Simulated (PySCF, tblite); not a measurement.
**C4H12GeOSe: geometry, infrared bands and NMR shifts**

Aim: predict the infrared bands and NMR shifts of C4H12GeOSe (`CC[O][GeH2][Se]CC`).

Computed with tblite 0.8.0 and PySCF 2.14.0, with density-fitted response routines of our own, on a single molecule in the gas phase. Atoms count from 0, in the outputs and in this text.

### Step 1. Starting geometry

19 atoms, charge 0, multiplicity 1; geometry from: force field or distance geometry start.

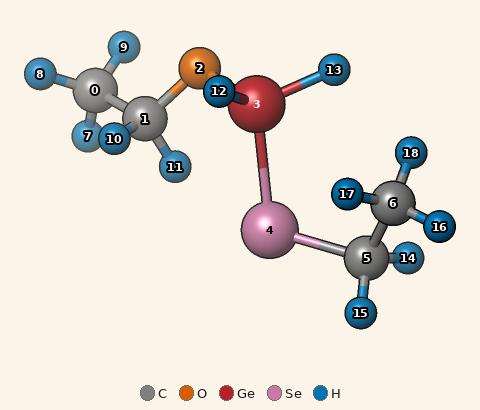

As it starts; carbon grey, oxygen orange, germanium red, selenium pink, hydrogen blue, atoms numbered.

### Step 2. Relaxing the molecule with GFN2-xTB

The job: settings as JSON, then the geometry in Å.

```
{"job": {"kind": "relax", "xc": "GFN2-xTB", "basis": "xTB"}, "charge": 0, "multiplicity": 1}
C     -3.754400     0.015900    -0.419600
C     -2.306600     0.087000    -0.010300
O     -1.604800     1.038400    -0.755200
Ge     0.099500     1.082300    -0.231900
Se     0.698200    -1.163200     0.192200
C      2.602300    -1.311800    -0.222500
C      3.252700     0.065200    -0.184600
H     -4.009700    -1.065500    -0.513000
H     -4.446500     0.469700     0.325300
H     -3.848000     0.446600    -1.417900
H     -2.175300     0.202600     1.086300
H     -1.853100    -0.904700    -0.313600
H      0.222200     1.961900     1.048800
H      1.002100     1.578300    -1.395800
H      2.782300    -1.704000    -1.234800
H      3.066500    -1.950000     0.570900
H      4.353100    -0.039200    -0.141800
H      2.910100     0.557600     0.734700
H      2.999600     0.642200    -1.078900
```

Command:

```
$ OMP_NUM_THREADS=1 python probes_run.py task.json out
```

One launch serves the whole session: the jobs run in the order shown.

The log of the run:

```text
step      E/eV     max force
  0    -649.43854    1.532
  1    -649.56627    0.632
  2    -649.63380    0.473
  3    -649.67071    0.427
  4    -649.70979    0.455
  5    -649.73358    0.344
  6    -649.75088    0.308
  7    -649.76390    0.286
  8    -649.77873    0.361
  9    -649.79391    0.369
 10    -649.80792    0.297
 11    -649.81989    0.267
 12    -649.83279    0.255
 13    -649.84887    0.303
 14    -649.86553    0.311
 15    -649.87776    0.231
 16    -649.88625    0.202
 17    -649.89330    0.228
 18    -649.89958    0.179
 19    -649.90623    0.222
 20    -649.91308    0.197
 21    -649.92015    0.231
 22    -649.92758    0.231
 23    -649.93486    0.290
 24    -649.94186    0.290
 25    -649.94876    0.200
 26    -649.95488    0.196
 27    -649.96019    0.224
 28    -649.96573    0.238
 29    -649.97202    0.236
 30    -649.97835    0.176
 31    -649.98332    0.167
 32    -649.98637    0.129
 33    -649.98865    0.115
 34    -649.99084    0.110
 35    -649.99262    0.076
 36    -649.99392    0.069
 37    -649.99501    0.081
 38    -649.99600    0.100
 39    -649.99719    0.094
 40    -649.99849    0.081
 41    -650.00019    0.093
 42    -650.00173    0.112
 43    -650.00433    0.119
 44    -650.00651    0.132
 45    -650.00822    0.122
 46    -650.00950    0.093
 47    -650.01102    0.096
 48    -650.01292    0.142
 49    -650.01486    0.134
 50    -650.01638    0.086
 51    -650.01758    0.089
 52    -650.01877    0.097
 53    -650.02009    0.135
 54    -650.02141    0.117
 55    -650.02250    0.089
 56    -650.02319    0.079
 57    -650.02355    0.068
 58    -650.02408    0.050
 59    -650.02471    0.058
 60    -650.02519    0.062
 61    -650.02571    0.054
 62    -650.02617    0.053
 63    -650.02668    0.048
 64    -650.02720    0.055
 65    -650.02768    0.052
 66    -650.02811    0.063
 67    -650.02859    0.067
 68    -650.02924    0.075
 69    -650.03013    0.090
 70    -650.03114    0.080
 71    -650.03201    0.056
 72    -650.03269    0.072
 73    -650.03343    0.086
 74    -650.03438    0.110
 75    -650.03590    0.121
 76    -650.03824    0.091
 77    -650.04019    0.091
 78    -650.04151    0.101
 79    -650.04385    0.118
 80    -650.04705    0.152
 81    -650.05195    0.197
 82    -650.05414    0.324
 83    -650.06333    0.152
 84    -650.06984    0.173
 85    -650.07661    0.183
 86    -650.08155    0.198
 87    -650.08555    0.118
 88    -650.08814    0.143
 89    -650.08985    0.103
 90    -650.09160    0.094
 91    -650.09362    0.084
 92    -650.09477    0.086
 93    -650.09655    0.065
 94    -650.09785    0.061
 95    -650.09880    0.059
 96    -650.09959    0.068
 97    -650.10035    0.065
 98    -650.10094    0.073
 99    -650.10153    0.047
100    -650.10217    0.056
101    -650.10284    0.067
102    -650.10378    0.070
103    -650.10500    0.060
104    -650.10640    0.070
105    -650.10765    0.070
106    -650.10853    0.093
107    -650.10923    0.065
108    -650.11005    0.053
109    -650.11147    0.056
110    -650.11214    0.062
111    -650.11296    0.064
112    -650.11361    0.059
113    -650.11438    0.057
114    -650.11520    0.052
115    -650.11588    0.053
116    -650.11635    0.063
117    -650.11672    0.049
118    -650.11710    0.042
119    -650.11756    0.052
120    -650.11804    0.058
121    -650.11864    0.062
122    -650.11943    0.069
123    -650.12042    0.077
124    -650.12153    0.078
125    -650.12271    0.079
126    -650.12414    0.093
127    -650.12572    0.107
128    -650.12730    0.096
129    -650.12831    0.069
130    -650.12918    0.058
131    -650.12978    0.066
132    -650.13033    0.045
133    -650.13076    0.037
134    -650.13114    0.043
135    -650.13147    0.036
136    -650.13187    0.048
137    -650.13226    0.041
138    -650.13261    0.041
139    -650.13294    0.037
140    -650.13335    0.041
141    -650.13388    0.057
142    -650.13459    0.064
143    -650.13565    0.076
144    -650.13735    0.100
145    -650.14003    0.139
146    -650.14309    0.155
147    -650.14432    0.139
148    -650.14788    0.109
149    -650.14875    0.066
150    -650.14945    0.091
151    -650.15021    0.090
152    -650.15115    0.060
153    -650.15232    0.075
154    -650.15308    0.072
155    -650.15374    0.054
156    -650.15410    0.074
157    -650.15454    0.037
158    -650.15470    0.032
159    -650.15506    0.033
160    -650.15530    0.031
161    -650.15554    0.034
162    -650.15574    0.036
163    -650.15593    0.038
164    -650.15614    0.038
165    -650.15643    0.053
166    -650.15686    0.062
167    -650.15743    0.055
168    -650.15795    0.060
169    -650.15853    0.050
170    -650.15926    0.060
171    -650.15979    0.051
172    -650.16036    0.051
173    -650.16095    0.064
174    -650.16148    0.072
175    -650.16217    0.061
176    -650.16282    0.061
177    -650.16323    0.048
178    -650.16352    0.036
179    -650.16374    0.038
180    -650.16398    0.047
181    -650.16430    0.055
182    -650.16463    0.053
183    -650.16500    0.041
184    -650.16533    0.044
185    -650.16571    0.048
186    -650.16601    0.038
187    -650.16627    0.038
188    -650.16641    0.031
189    -650.16653    0.022
190    -650.16662    0.021
191    -650.16673    0.025
192    -650.16685    0.033
193    -650.16698    0.033
194    -650.16715    0.027
195    -650.16735    0.027
196    -650.16754    0.028
197    -650.16774    0.040
198    -650.16799    0.043
199    -650.16831    0.035
200    -650.16864    0.038
201    -650.16893    0.041
202    -650.16921    0.042
203    -650.16946    0.036
204    -650.16967    0.027
205    -650.16981    0.024
206    -650.16990    0.016
207    -650.16994    0.013
208    -650.16998    0.011
209    -650.17001    0.012
210    -650.17004    0.013
211    -650.17006    0.014
212    -650.17009    0.013
213    -650.17012    0.010
214    -650.17014    0.011
215    -650.17017    0.015
216    -650.17020    0.018
217    -650.17025    0.024
218    -650.17034    0.030
219    -650.17047    0.033
220    -650.17063    0.034
221    -650.17081    0.032
222    -650.17101    0.035
223    -650.17123    0.049
224    -650.17156    0.055
225    -650.17200    0.057
226    -650.17251    0.073
227    -650.17305    0.073
228    -650.17365    0.078
229    -650.17414    0.067
230    -650.17459    0.044
231    -650.17481    0.033
232    -650.17506    0.040
233    -650.17524    0.035
234    -650.17536    0.023
235    -650.17542    0.013
236    -650.17545    0.021
237    -650.17548    0.017
238    -650.17552    0.011
239    -650.17555    0.013
240    -650.17560    0.014
241    -650.17564    0.015
242    -650.17569    0.016
243    -650.17577    0.021
244    -650.17589    0.031
245    -650.17603    0.031
246    -650.17619    0.024
247    -650.17635    0.027
248    -650.17652    0.028
249    -650.17669    0.036
250    -650.17684    0.037
251    -650.17698    0.039
252    -650.17710    0.022
253    -650.17722    0.020
254    -650.17728    0.021
255    -650.17735    0.015
256    -650.17739    0.011
257    -650.17740    0.006
```

The steps of the relaxation: (not every step is listed)

| step | energy from step 0 (eV) | largest force (eV/Å) |
| --- | --- | --- |
| 0 | 0.0000 | 1.5324 |
| 1 | -0.1277 | 0.6323 |
| 2 | -0.1953 | 0.4727 |
| 3 | -0.2322 | 0.4269 |
| 4 | -0.2713 | 0.4550 |
| 5 | -0.2950 | 0.3436 |
| 6 | -0.3123 | 0.3075 |
| 7 | -0.3254 | 0.2858 |
| 8 | -0.3402 | 0.3611 |
| 32 | -0.5478 | 0.1288 |
| 56 | -0.5847 | 0.0789 |
| 80 | -0.6085 | 0.1517 |
| 104 | -0.6679 | 0.0701 |
| 128 | -0.6888 | 0.0958 |
| 152 | -0.7126 | 0.0597 |
| 176 | -0.7243 | 0.0610 |
| 200 | -0.7301 | 0.0385 |
| 224 | -0.7330 | 0.0547 |
| 248 | -0.7380 | 0.0285 |
| 252 | -0.7386 | 0.0222 |
| 253 | -0.7387 | 0.0200 |
| 254 | -0.7387 | 0.0209 |
| 255 | -0.7388 | 0.0151 |
| 256 | -0.7388 | 0.0107 |
| 257 | -0.7389 | 0.0064 |

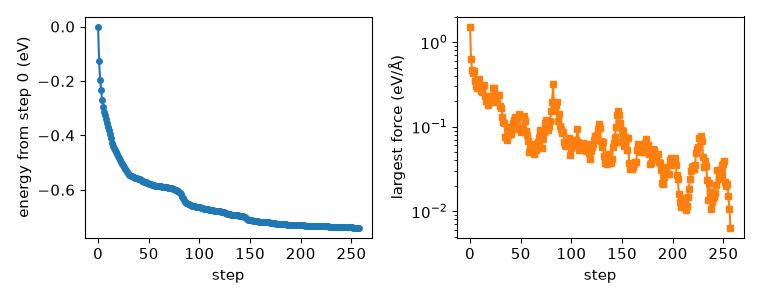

Energy and largest force along the relaxation.

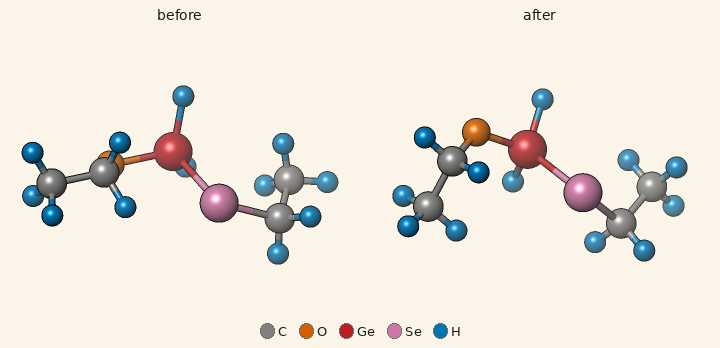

Before and after, at one scale.

Distances of close pairs at the start and the end, largest changes first:

| bond | before (Å) | after (Å) | change (Å) |
| --- | --- | --- | --- |
| Ge3–H12 | 1.559 | 1.509 | -0.050 |
| O2–Ge3 | 1.783 | 1.745 | -0.038 |
| C1–H11 | 1.132 | 1.098 | -0.033 |
| C5–H15 | 1.119 | 1.091 | -0.029 |
| C0–H7 | 1.115 | 1.087 | -0.028 |
| Se4–C5 | 1.954 | 1.982 | +0.028 |
| C0–H8 | 1.113 | 1.088 | -0.026 |
| Ge3–H13 | 1.554 | 1.533 | -0.021 |

The next job starts from the end point, and lists it.

### Step 3. Infrared spectrum with GFN2-xTB

The job: settings as JSON, then the geometry in Å.

```
{"job": {"kind": "ir", "xc": "GFN2-xTB", "basis": "xTB"}, "charge": 0, "multiplicity": 1}
C     -3.048530    -0.227120    -0.880202
C     -2.703855     0.163834     0.547522
O     -1.725660     1.179942     0.611501
Ge    -0.064140     1.044461     0.094052
Se     0.795164    -1.051682     0.693735
C      2.349514    -1.057298    -0.536809
C      3.412409    -0.054474    -0.143041
H     -3.853707    -0.956848    -0.883034
H     -3.356690     0.651751    -1.441792
H     -2.172890    -0.661321    -1.363257
H     -3.585528     0.566545     1.056988
H     -2.358191    -0.720992     1.098900
H      0.496523     2.263392     0.784462
H      0.063280     1.216121    -1.424139
H      1.967130    -0.859971    -1.539127
H      2.734448    -2.076811    -0.495820
H      4.264162    -0.133756    -0.816973
H      3.755453    -0.238465     0.872608
H      3.021302     0.961942    -0.197545
```

The log of the run:

```text
mode    cm-1     km/mol
  1      24.3      1.20
  2      39.8      0.75
  3      59.2      0.11
  4      76.0      2.22
  5     105.2      2.94
  6     129.3      1.15
  7     203.6      2.21
  8     237.2      2.51
  9     251.2      3.31
 10     265.7      5.46
 11     288.3     10.85
 12     413.3     22.98
 13     440.0     31.09
 14     493.5    118.26
 15     527.1     11.16
 16     591.9     27.76
 17     662.9    426.99
 18     761.2      2.94
 19     795.8    355.96
 20     830.7      5.32
 21     934.4     26.80
 22     997.7      0.78
 23    1003.0      8.66
 24    1075.2      1.14
 25    1090.2     36.69
 26    1100.6     86.43
 27    1149.7     18.85
 28    1220.3      0.95
 29    1228.8     42.63
 30    1260.4      1.52
 31    1335.5     10.26
 32    1395.1     12.87
 33    1403.8      7.75
 34    1435.7      0.54
 35    1476.2      2.71
 36    1478.0      0.77
 37    1485.0      6.90
 38    1485.6      1.80
 39    1487.5      1.99
 40    1726.7    393.01
 41    1912.7    412.60
 42    2873.8     54.99
 43    2932.1     42.67
 44    2959.7     15.68
 45    2977.2      7.15
 46    2997.2     60.14
 47    2999.3     35.37
 48    3016.4     29.12
 49    3035.5     18.02
 50    3037.0     15.20
 51    3043.5     27.83
```

The strongest bands and the atoms that carry them (share of the mass-weighted mode):

| cm⁻¹ | km/mol | atoms |
| --- | --- | --- |
| 494 | 118.3 | O2 58 %, Ge3 20 %, C1 12 % |
| 663 | 427.0 | H12 57 %, H13 36 % |
| 796 | 356.0 | H13 48 %, H12 48 % |
| 1101 | 86.4 | C1 34 %, O2 18 %, H7 17 %, C0 10 % |
| 1727 | 393.0 | H13 96 % |
| 1913 | 412.6 | H12 96 % |
| 2874 | 55.0 | H11 91 % |
| 2997 | 60.1 | H9 92 % |

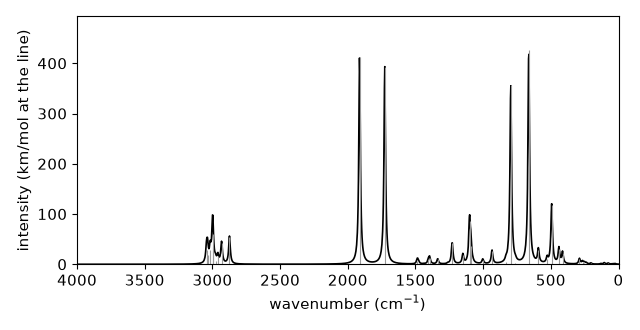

The infrared spectrum from these modes, unscaled. Lines are broadened to a width of 14 cm⁻¹ (Lorentzian).

### Step 4. Shielding tensors: PBE0/pcSseg-1

Same as in step 3 but for these lines:

```diff
@@ -1,2 +1,2 @@
-{"job": {"kind": "ir", "xc": "GFN2-xTB", "basis": "xTB"}, "charge": 0, "multiplicity": 1}
+{"job": {"kind": "nmr", "xc": "PBE0", "basis": "pcSseg-1"}, "charge": 0, "multiplicity": 1}
 C     -3.048530    -0.227120    -0.880202
```

Level: GIAO PBE0/pcSseg-1 NMR shielding, non-relativistic, gas phase.

The log of the run:

```text
coarse grid: 70312 points
cycle   1  E = -4711.9781517978  dE = -1.116e+00  |g| = 1.292e+00  |ddm| = 3.958e+00
cycle   2  E = -4711.7116785357  dE =  2.665e-01  |g| = 1.652e+00  |ddm| = 1.845e+00
cycle   3  E = -4712.1051128776  dE = -3.934e-01  |g| = 4.016e-01  |ddm| = 1.517e+00
cycle   4  E = -4712.1330333778  dE = -2.792e-02  |g| = 1.007e-01  |ddm| = 3.256e-01
cycle   5  E = -4712.1343222607  dE = -1.289e-03  |g| = 2.764e-02  |ddm| = 8.979e-02
cycle   6  E = -4712.1344446268  dE = -1.224e-04  |g| = 6.282e-03  |ddm| = 2.697e-02
cycle   7  E = -4712.1344532120  dE = -8.585e-06  |g| = 2.178e-03  |ddm| = 6.789e-03
final grid: 146616 points
cycle   8  E = -4712.1343848464  dE =  1.030e-06  |g| = 2.978e-03  |ddm| = 4.470e-03
cycle   9  E = -4712.1343822571  dE =  2.589e-06  |g| = 4.317e-03  |ddm| = 5.753e-03
cycle  10  E = -4712.1343870727  dE = -4.816e-06  |g| = 2.161e-04  |ddm| = 3.561e-03
cycle  11  E = -4712.1343870844  dE = -1.165e-08  |g| = 3.096e-05  |ddm| = 2.423e-04
cycle  12  E = -4712.1343870845  dE = -1.128e-10  |g| = 3.269e-06  |ddm| = 1.836e-05
converged SCF energy = -4712.1343870845

GIAO shielding tensors (ppm)
atom      isotropic    diamagn.    paramagn.     s11        s22        s33       span
  0 C      166.906     250.034     -83.128    152.027    164.676    184.016     31.989
  1 C      120.949     243.034    -122.085     90.772    105.313    166.763     75.991
  2 O      290.224     403.321    -113.097    215.872    320.317    334.484    118.612
  3 Ge    1306.877    2758.274   -1451.397   1182.232   1274.658   1463.741    281.509
  4 Se    1893.675    3002.877   -1109.202   1512.040   1728.846   2440.139    928.099
  5 C      158.268     249.301     -91.033    139.102    158.979    176.724     37.622
  6 C      162.484     246.949     -84.465    144.891    155.965    186.597     41.706
  7 H       30.740      27.956       2.784     26.892     27.138     38.189     11.297
  8 H       30.392      29.283       1.109     26.871     28.055     36.250      9.379
  9 H       30.109      32.634      -2.525     25.058     31.840     33.428      8.370
 10 H       27.520      28.231      -0.711     21.924     26.672     33.964     12.041
 11 H       27.716      31.568      -3.852     22.899     27.742     32.507      9.608
 12 H       25.991      29.858      -3.867     18.055     21.910     38.007     19.952
 13 H       25.580      30.811      -5.231     19.160     21.826     35.753     16.593
 14 H       28.987      32.136      -3.149     22.506     28.177     36.278     13.772
 15 H       29.286      30.656      -1.370     22.288     27.549     38.020     15.733
 16 H       30.208      26.402       3.807     24.914     26.483     39.228     14.314
 17 H       30.185      28.949       1.236     25.910     28.508     36.137     10.227
 18 H       30.772      30.228       0.545     25.000     31.857     35.460     10.459
```

It took 1.7 min on 1 thread of Arm Neoverse N1, shared host; peak memory 0.99 GiB.

Shifts follow as δ = σ(reference) − σ, with reference shieldings (ppm) from runs at the same level and on the same kind of geometry: 1H TMS 31.72, 13C TMS 186.9, 17O H2O 336.1, 77Se Me2Se 1758, 73Ge GeMe4 1331. The references are single molecules in the gas phase, so shifts against H2O, NH3, PH3, H3PO4 or CFCl3 are not on the usual liquid scales and can be off by tens of ppm. Atoms listed in one row are averaged.

| atoms | environment | σ (ppm) | δ (ppm) |
| --- | --- | --- | --- |
| C1 | sp3 CH2 bonded to O | 120.9 | 66.0 |
| C5 | sp3 CH2 bonded to Se | 158.3 | 28.7 |
| C6 | methyl carbon | 162.5 | 24.4 |
| C0 | methyl carbon | 166.9 | 20.0 |
| H12, H13 | hydrogen on a germanium bonded to O, Se | 25.79 | 5.93 |
| H10, H11 | hydrogen on an sp3 CH2 bonded to O | 27.62 | 4.10 |
| H14, H15 | hydrogen on an sp3 CH2 bonded to Se | 29.14 | 2.58 |
| H16, H17, H18 | hydrogen on a methyl carbon | 30.39 | 1.33 |
| H7, H8, H9 | hydrogen on a methyl carbon | 30.41 | 1.30 |
| O2 | oxygen bonded to C, Ge | 290.2 | 45.9 |
| Ge3 | germanium bonded to O, Se, 2 H | 1307 | 24 |
| Se4 | selenium bonded to C, Ge | 1894 | -135 |

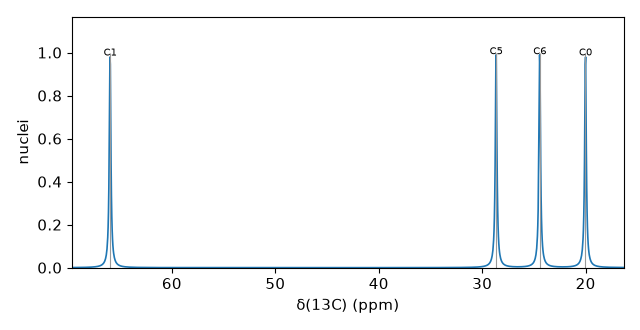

13C lines at the computed shifts, without couplings. Lines are broadened to a width of 0.18 ppm (Lorentzian).

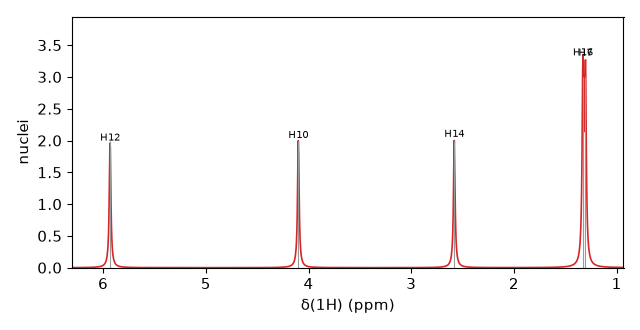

1H lines at the computed shifts, without couplings. Lines are broadened to a width of 0.02 ppm (Lorentzian).

The run also stored atomic charges by several schemes (e):

| atoms | Mulliken | IAO | Hirshfeld | ESP fit |
| --- | --- | --- | --- | --- |
| C0 | -0.32 | -0.43 | -0.13 | -0.37 |
| C1 | 0.05 | -0.04 | 0.00 | 0.16 |
| O2 | -0.71 | -0.61 | -0.24 | -0.41 |
| Ge3 | 0.65 | 0.73 | 0.36 | 0.40 |
| Se4 | -0.33 | -0.13 | -0.05 | -0.24 |
| C5 | -0.33 | -0.34 | -0.07 | -0.08 |
| C6 | -0.26 | -0.41 | -0.12 | -0.17 |

IAO charges:

C0 -0.43; C1 -0.04; O2 -0.61; Ge3 0.73; Se4 -0.13; C5 -0.34; C6 -0.41; H7 0.15; H8 0.15; H9 0.14; H10 0.15; H11 0.12; H12 -0.10; H13 -0.12; H14 0.15; H15 0.16; H16 0.15; H17 0.15; H18 0.14

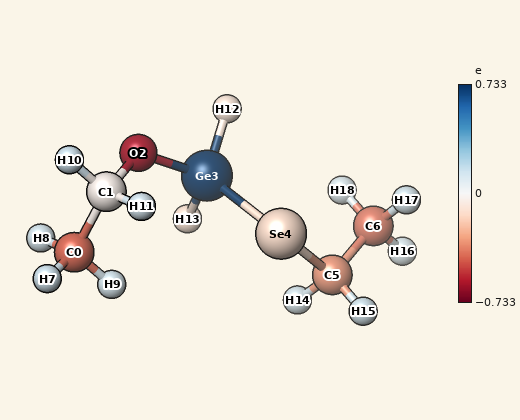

IAO charges, as colours on the atoms.

Mayer bond orders: C0–C1 1.06, C1–O2 0.89, O2–Ge3 0.87, Ge3–Se4 0.94, Se4–C5 1.01, C5–C6 1.02.

### Step 5. What came out

| quantity | value |
| --- | --- |
| strongest single infrared mode (GFN2-xTB) | 663 cm⁻¹, 427 km/mol |
| zero-point energy (GFN2-xTB) | 92.6 kcal/mol |
| 13C shifts against TMS (PBE0/pcSseg-1) | 66.0, 28.7, 24.4, 20.0 ppm |
| 1H shifts against TMS (PBE0/pcSseg-1, means over atoms taken as alike) | 5.93, 4.10, 2.58, 1.33, 1.30 ppm |
| 17O shifts against H2O (PBE0/pcSseg-1) | 45.9 ppm |
| 73Ge shifts against GeMe4 (PBE0/pcSseg-1) | 24 ppm |
| 77Se shifts against Me2Se (PBE0/pcSseg-1) | -135 ppm |

In words: Over 257 steps the energy fell by 0.739 eV; of the close pairs, Ge3–H12 changed most, 1.559 to 1.509 Å. No mode is imaginary among the 51: a minimum at this level. The strongest single mode, at 663 cm⁻¹, moves mainly H12 and H13. Unscaled tight-binding wavenumbers are off by several per cent, some by more. Its intensities can rank the bands wrongly. At PBE0/pcSseg-1: Shielding is most anisotropic at Se4 (span 928 ppm, paramagnetic term -1109 ppm). Spin-orbit coupling is left out, which matters for shieldings and couplings at and beside the heavy atoms.
